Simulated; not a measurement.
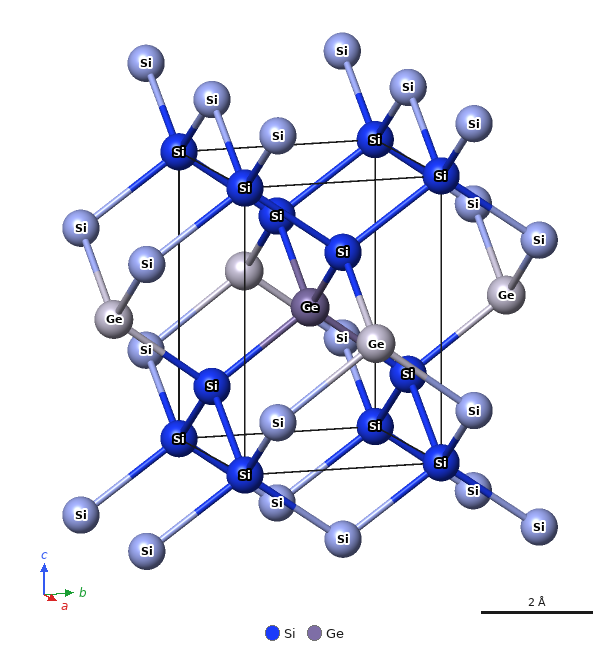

The image is a ball-and-stick drawing of a crystal, viewed slightly off an axis. The conventional unit cell is drawn as a box. The bonded neighbours beyond the faces are included, in fainter colours.

Si3Ge, space group P-4m2 (No. 115), a = 3.754 Å, b = 3.754 Å, c = 5.294 Å, α = 90.00°, β = 90.00°, γ = 90.00°. Source of the structure: a structure type filled with these elements by a generator (whether the compound takes this form wasn't checked). The cell was then strained or its atoms displaced on purpose. It was run through an electronic-structure code as a DFT input.

This one geometry was computed with an electronic-structure code (DFT, plane waves, PAW) at three levels of theory: HSE06, r2SCAN and PBE. It was relaxed with r2SCAN and then strained.

Q: Which level gives the highest pressure at this volume, and what does that say about its equilibrium volume?

A: Highest: PBE (13.6 GPa), which points to the largest equilibrium volume. Lowest, with the smallest volume: HSE06 (12.4 GPa) and r2SCAN (12.0 GPa). Levels within 0.5 GPa of each other can't be told apart.

Q: How does the band gap change with the level of theory?

A: PBE: a gap of 0.14 eV, indirect; r2SCAN: a gap of 0.34 eV, indirect; HSE06: a gap of 0.72 eV, indirect.

Q: Collect the results in a table.

A:
| level | cutoff (eV) | k-mesh of the run's cell | gap (eV) | pressure (GPa) |
| --- | --- | --- | --- | --- |
| HSE06 | 420 | 4×4×4 | 0.72 | 12.4 |
| r2SCAN | 500 | 6×6×6 | 0.34 | 12.0 |
| PBE | 420 | 6×6×6 | 0.14 | 13.6 |

Gaps are taken on the k-mesh, the band path or extra points of each run.

Wall-clock times with 4 atoms in the input: PBE single point, 1.8 s; r2SCAN single point, 4.4 s; HSE06 single point, 24 s. They ran on 4 threads (processor not recorded). Launch command: `dft run input.yaml --threads 4 --pin off --max-ram 3686MiB --backend cpu --events-out ev --progress --plain --runs-dir out`. The times give a sense of scale, and aren't a controlled comparison. The program was a development build.
